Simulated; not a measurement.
# Layer-resolved density of states of Mg/Ag(100)

The density of states of Mg/Ag(100), projected onto the atoms of each layer (PBE, 5 × 5 k-points in the plane). Symbols along the top name the layers, the dashed line is the Fermi level. The brightest or darkest 1 % of values share one colour.

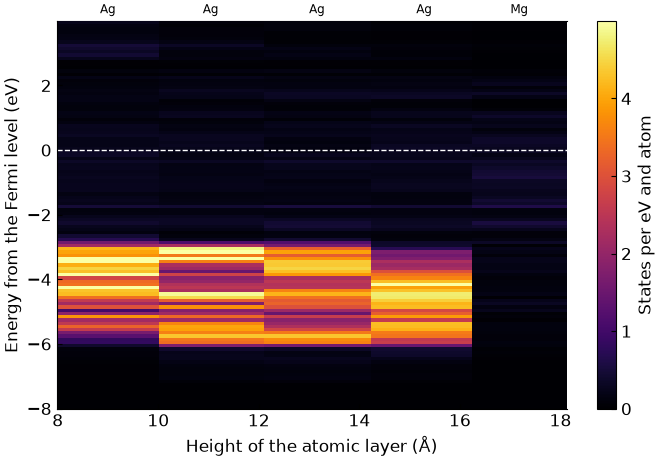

Within 1 eV of the Fermi level the Mg layer at 17.2 Å has the most states, 0.30 per eV and atom, and the Ag layers at 11.0 and 13.2 Å the fewest, 0.20. There is one Mg atom to 16.7 Å² of surface. Mg sits on the upper face alone, in hollows; whether it would rather sit elsewhere isn't told here. The lower face is bare.

Unless a measurement is named, the values are calculated.

Run time: 2.6 min on 4 threads of Intel Xeon Platinum 8175M at 2.50GHz (Skylake/Cascade Lake), shared host (relaxation of atoms and DOS, PBE, MgAg8, 18 atoms, k-mesh 5×5×1, cutoff 420 eV).
